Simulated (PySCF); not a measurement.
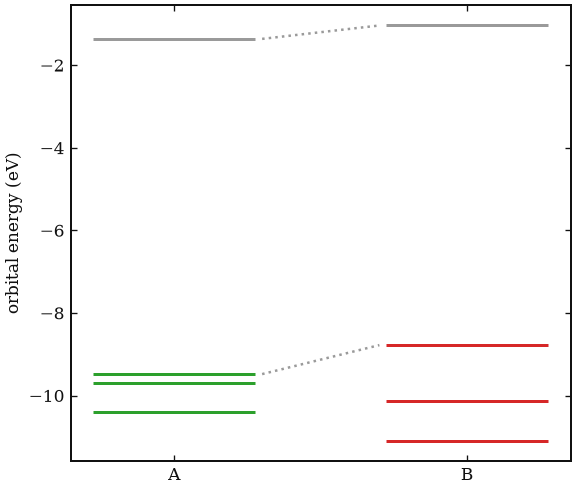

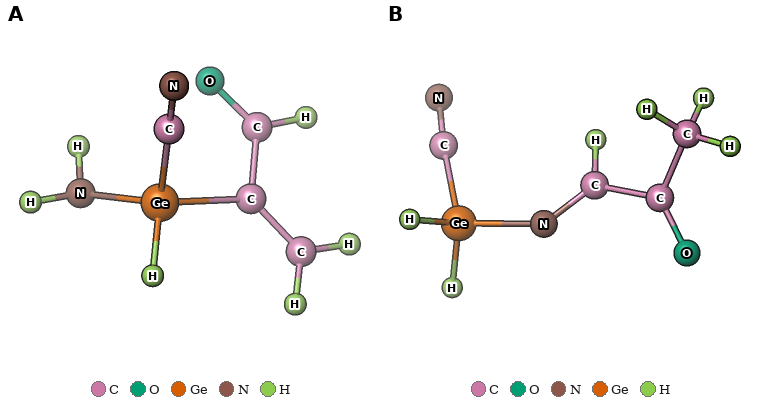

Related molecules: A is C₄H₆GeN₂O, SMILES C=[C](C=O)[Ge@H]([NH2])[C]#N, singlet; B is C₄H₆GeN₂O, SMILES CC(=O)/C=[N]/[GeH2][C]#N, singlet. Frontier orbital energies, CAM-B3LYP/def2-SVPD, PySCF 2.14.0, at a GFN2-xTB geometry (no frequency check); drawn are at most three filled levels and, in grey, the LUMO with any level within 0.03 eV of it; dotted lines join the HOMOs and the LUMOs.

What does the change do to the frontier levels?

Answer. From A to B the HOMO rises by 0.70 eV and the LUMO rises by 0.32 eV, so the separation goes from 8.12 to 7.74 eV.

Caveats, for all or some of the runs: one conformer of a flexible molecule; the tight-binding geometry is rougher than a DFT one and adds to the error.

Run times: of two timed runs behind this (TDDFT CAM-B3LYP/def2-SVPD; inputs of 14 atoms), the shorter took 2 min of wall time and the longer 2.1 min, on one thread of Arm Neoverse N1. The hosts were shared with other jobs.
